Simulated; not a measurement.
# Simulated STM of V monolayer on Mo(100), started ferromagnetic, part 3 of 3

What would an STM show on V monolayer on Mo(100), started ferromagnetic at several biases?

Plane-wave DFT, PBE, built-in PAW (the session's first sound run).

So far, work function, upper face (eV): step 2 (relaxing the slab) 3.57.

**3. Images and spectra (continued)**

Level of this step: plane-wave DFT, PBE, built-in PAW; Tersoff-Hamann images.

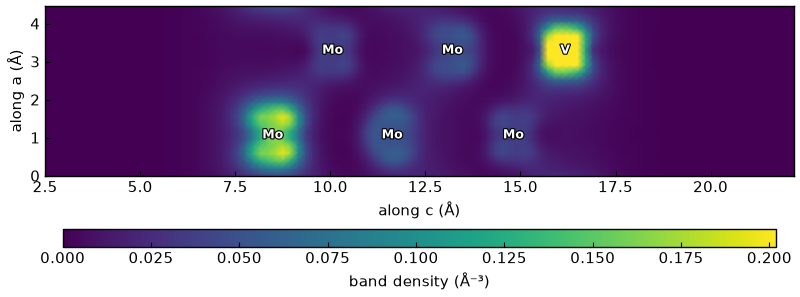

Band density in the ca plane at fractional y = 0.000, with atoms of Mo and V within 0.2 Å of it. The map starts off the cell's origin, so that atoms lie inside it. The far vacuum is left out of the map.

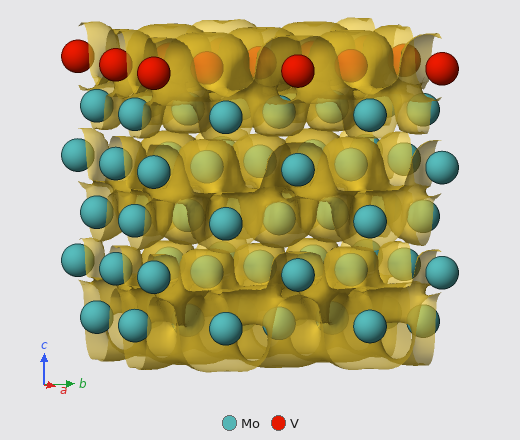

Surface of band density = 0.017 Å⁻³, which holds about 70 % of the integral of its size. 2×2×1 cells are drawn.

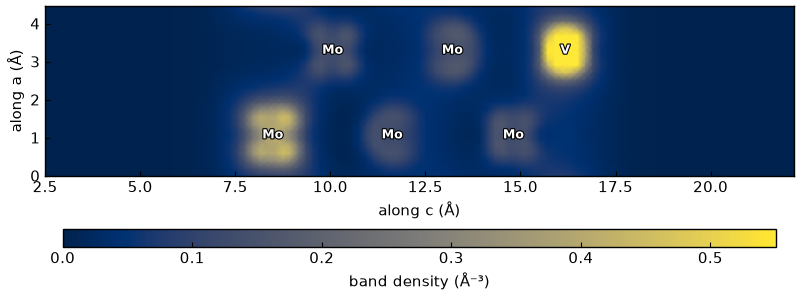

Band density in the ca plane at fractional y = 0.000, with atoms of Mo and V within 0.2 Å of it. The map starts off the cell's origin, so that atoms lie inside it. The far vacuum is left out of the map.

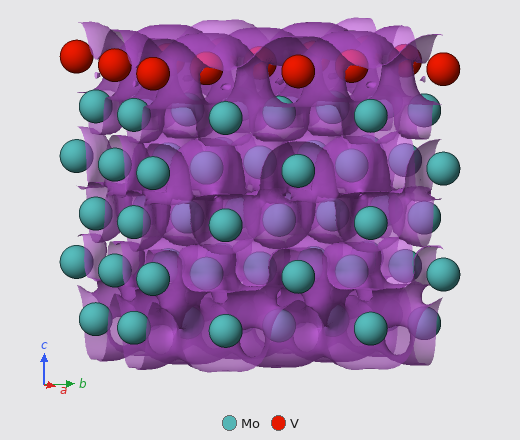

Surface of band density = 0.047 Å⁻³, which holds about 70 % of the integral of its size. 2×2×1 cells are drawn.

By hand: a state at energy E under a flat barrier decays with κ = 0.512 √(barrier in eV) Å⁻¹. For the window at +0.3 V the mean barrier is 3.55 − (+0.15) = 3.40 eV, so κ = 0.94 Å⁻¹ for states at the zone centre; the fit gives 0.92 Å⁻¹. It is smaller, as where the barrier has not reached its full height so near the surface.

Over the biases and setpoints the corrugation runs from 0.016 to 0.18 Å.

**4. A changed input**

A run with a changed input: it repeats the earlier run that gave the images with kpoints.mp_grid.grid from [14, 14, 1] to [4, 4, 1]; its output block differs too.

input.yaml

```yaml
crystal:
  lattice:
    - [4.4547727215, 0.0, 0.0]
    - [0.0, 4.4547727215, 0.0]
    - [0.0, 0.0, 24.8688636364]
  atoms:
    - { symbol: Mo, position: [0.0, 0.5, 0.3417928589] }
    - { symbol: Mo, position: [0.5, 0.0, 0.3417928589] }
    - { symbol: Mo, position: [0.0, 0.0, 0.4051250651] }
    - { symbol: Mo, position: [0.5, 0.5, 0.4051250651] }
    - { symbol: Mo, position: [0.0, 0.5, 0.4680716504] }
    - { symbol: Mo, position: [0.5, 0.0, 0.4680716504] }
    - { symbol: Mo, position: [0.0, 0.0, 0.5317417547] }
    - { symbol: Mo, position: [0.5, 0.5, 0.5317417547] }
    - { symbol: Mo, position: [0.0, 0.5, 0.5962721691] }
    - { symbol: Mo, position: [0.5, 0.0, 0.5962721691] }
    - { symbol: V, position: [0.0, 0.0, 0.6506516509], spin: 3.0 }
    - { symbol: V, position: [0.5, 0.5, 0.6506516509], spin: 3.0 }
magnetization:
  spin_polarized: true
kpoints:
  mp_grid: { grid: [4, 4, 1] }
hamiltonian:
  xc: pbe
scf:
  occupations: { method: fermi_dirac, width: 0.05 }
  convergence: { dr2_threshold: 1.0e-09 }
  n_extra_bands: 25
efield:
  axis: 3
  dipole_correction: true
  ramp_position: 0.97
  ramp_width: 0.06
output:
  band_densities: [{ e_range: [-1.0, 0] }, { e_range: [0, 1.0] }]
  write_potential: true
  write_density: true
  volumetric_format: npy
```

Launch:

```sh
> dft run input.yaml --threads 4 --pin off --max-ram 6144MiB --backend cpu --events-out ev --progress --plain --runs-dir out
```

Numbers of over 12 decimals in the logs are rounded to 6 here.

What it wrote:

```text
[...]
Crystal: 12 atoms, lattice volume = 493.523 Å³
Basis set: ecut = 420 eV, 9723 PW (Γ)
Bands: 108, of which v1, the nominal top of the filled ones, is band 83 counted from 1 (82 counted from 0)
Symmetry: 16 space group operations
k-points: 6 of 16
[...]
Starting moments: Σ|m| = 6 μB on 2 of 12 sites
[...]
SCF iter   1: F=—  HF=-55389.052427 eV  |F-HF|=—  |Δ(HF+E_count)|=         —  Δρ=4.83e-2 (↑4.83e-2 ↓4.55e-2)  dr2=1.43e2  dr2_m=4.68e0  M=1.947 μB ∫|m|=2.855 μB  β_m=0.44  ethr=3.10e-3  p=0.000 e·Å  D=2.56e-8 V/Å  ΔV_dip=-0.00 eV  dr2_dipole=3.57e1  V_vac-E_F(+/−)=6.36/6.36 eV  ⟨swp⟩=9.6  Hψ=6381  notcnv=0  defer=6
[...]
SCF iter  22: F=-55377.592119 eV  HF=-55377.592119 eV  |F-HF|=8.73e-11  |Δ(HF+E_count)|=   2.90e-9  Δρ=1.40e-7 (↑1.40e-7 ↓8.75e-8)  dr2=2.64e-10  dr2_m=3.48e-11  M=3.057 μB ∫|m|=4.320 μB  ethr=1.00e-12  p=0.035 e·Å  D=1.30e-2 V/Å  ΔV_dip=-0.32 eV  dr2_dipole=3.37e-11  V_vac-E_F(+/−)=3.64/3.97 eV  ⟨swp⟩=10.1  Hψ=5662  notcnv=0
SCF 1 converged in 22 iterations: F = -55377.592119 eV  dr2 = 2.64e-10
[...]
SCF converged after 22 iterations
Magnetization: 3.0574 μB (84.5287 up, 81.4713 down)
Absolute magnetization: 4.3221 μB (∫|ρ↑−ρ↓|, with the PAW one-centre terms)
[...]
Per-site moments (μB) at R_I (Å): [(0.085080, 1.125292), (0.085080, 1.125292), (0.00258583, 1.123012), (0.00258583, 1.123012), (0.053123, 1.123012), (0.053123, 1.123012), (0.077005, 1.127297), (0.077005, 1.127297), (-0.224835, 1.074886), (-0.224835, 1.074886), (1.313588, 1.074886), (1.313588, 1.074886)]
Free energy (F): -55377.592119 eV
[...]
Internal energy: -55377.487944 eV  (E = F + TS)
E sigma→0 (E₀):  -55377.540032 eV
Entropy (-TS):   -0.104175 eV (-8.681 meV/atom)
Fermi energy:    5.226659 eV
Dipole field:    D = 0.012993 V/Å  (p = 0.035437 e·Å, saw-weighted, corrected)
Work function:   Φ+ = 3.6444 eV   Φ− = 3.9675 eV
[...]
--- Band table (eV; the first three rows and the last of 12) ---
  k-point 0 ↑: bands = [... 79 lower, 4.8697, 5.0533, 5.0862, 5.0862, 5.2798, 5.5410, 5.5410, 5.7174, ... 21 higher]
  k-point 1 ↑: bands = [... 79 lower, 4.8004, 4.9511, 4.9567, 4.9825, 5.4523, 5.4926, 5.5507, 5.6696, ... 21 higher]
  k-point 2 ↑: bands = [... 79 lower, 4.0344, 4.9076, 4.9076, 5.0071, 5.0071, 5.0665, 5.0665, 5.4867, ... 21 higher]
  k-point 5 ↓: bands = [... 79 lower, 4.9387, 5.2718, 5.2718, 5.5207, 5.5207, 5.8229, 5.8229, 6.2483, ... 21 higher]
--- Band densities, each state counted as filled ---
  window                                       electrons  max residual (eV)  cut levels
  e_range: [-1, 0]                   7.937500 + 7.000000             1.9e-6           0
  e_range: [0, 1]                    5.500000 + 5.625000             4.2e-4           0
```

Elapsed: 42 s, on 4 threads of Arm Neoverse V1, shared host; peak memory 1.6 GiB; 2.6 min of CPU time.

| quantity | this run | earlier run | difference |
| --- | --- | --- | --- |
| work function, upper face (eV) | 3.644 | 3.551 | 0.093 |
| work function, lower face (eV) | 3.967 | 3.952 | 0.016 |
| dipole along the normal (e·Å) | 0.03544 | 0.04395 | -0.0085 |
| total moment (μB) | 3.057 | 2.954 | 0.10 |
| decay constant at -1 V (Å⁻¹) | 1.016 | 1.011 | 0.0049 |
| corrugation at -1 V, setpoint from 3.5 Å (Å) | 0.05499 | 0.05862 | -0.0036 |
| corrugation at -1 V, setpoint from 3.5 Å, polarised tip (Å) | 0.02358 | 0.03660 | -0.013 |
| decay constant at +1 V (Å⁻¹) | 0.8842 | 0.8915 | -0.0073 |
| corrugation at +1 V, setpoint from 3.5 Å (Å) | 0.1203 | 0.1209 | -6.9e-4 |

What moves beyond 0.01 in its unit (for the dipole 0.5 % and 5e-5 e·Å, for corrugations under 0.1 Å a tenth of their size): dipole along the normal (-0.00851 e·Å), work function, upper face (+0.0931 eV), total moment (+0.104 μB), corrugation at -1 V, setpoint from 3.5 Å, polarised tip (-0.013 Å) and work function, lower face (+0.0156 eV).

The change shows in the results, which are not taken further.

**5. The same run with other settings**

An input spoilt on purpose, to show how the run answers: it repeats the earlier run that gave the images with total_charge to -4, and scf.max_iter set to 75; its output block differs too.

input.yaml, as its differences from that of step 4:

```diff
@@ -21,3 +21,3 @@
 kpoints:
-  mp_grid: { grid: [4, 4, 1] }
+  mp_grid: { grid: [14, 14, 1] }
 hamiltonian:
@@ -28,2 +28,3 @@
   n_extra_bands: 25
+  max_iter: 75
 efield:
@@ -38 +39,2 @@
   volumetric_format: npy
+total_charge: -4
```

What it wrote:

```text
Error: efield: with total_charge ≠ 0 without external_charges — the saw-weighted dipole of a charged cell depends on the ramp position (the isolated-slab reference a dipole correction restores does not exist for a charged slab), so the field energy is ill-defined under the jellium convention; neutralise the cell or drop the efield: block, which crystal.periodic lets a charged slab do
```

Elapsed: 0.02 s, on 4 threads; peak memory 0.032 GiB.

The input was rejected at the start.

The program's message: “Error: efield: with total_charge ≠ 0 without external_charges — the saw-weighted dipole of a charged cell depends on the ramp position (the isolated-slab reference a dipole correction restores does no …”

The fault put into the input: a net charge in a cell with a dipole correction and no gate.

**6. What came out**

- work function: 3.55 eV
- filled states, sample bias -0.3 V, setpoint the mean density at 3.5 Å: corrugation 0.054 Å, highest over Mo
- filled states, sample bias -1 V, setpoint the mean density at 3.5 Å: corrugation 0.059 Å, highest over Mo
- filled states, sample bias -2 V, setpoint the mean density at 3.5 Å: corrugation 0.065 Å, highest over Mo
- empty states, sample bias +0.3 V, setpoint the mean density at 3.5 Å: corrugation 0.016 Å, highest over V
- empty states, sample bias +1 V, setpoint the mean density at 3.5 Å: corrugation 0.12 Å, highest over V
- empty states, sample bias +2 V, setpoint the mean density at 3.5 Å: corrugation 0.18 Å, highest over V

The bright spots lie over Mo in the filled states and over V in the empty states, with corrugations from 0.016 to 0.18 Å. Between 3 and 5 Å the density falls as exp(−2κz) with κ from 0.86 to 1.04 Å⁻¹, so the current drops by a factor of 5.6 to 8.1 per ångström. A spin-polarised tip changes the corrugation; over all biases run the largest change is from 0.12 to 0.16 Å. The Tersoff-Hamann model takes an s-wave tip and leaves out forces between tip and sample. The in-plane cell was held at the value typed in, not relaxed. The magnetic order is the one reached from the typed start; other orders were not compared. Spin-orbit coupling is left out, which matters for the bands of elements this heavy.

[Logs are printed without paths, hosts, clocks, repeated set-up lines and the standing remarks that a program may print on its own settings, such as how far it seeks lower states.]

[Hosts, paths, dates, database ids (printed as entryN), source tags and the programs' standing remarks are cut or masked in the printed files.]
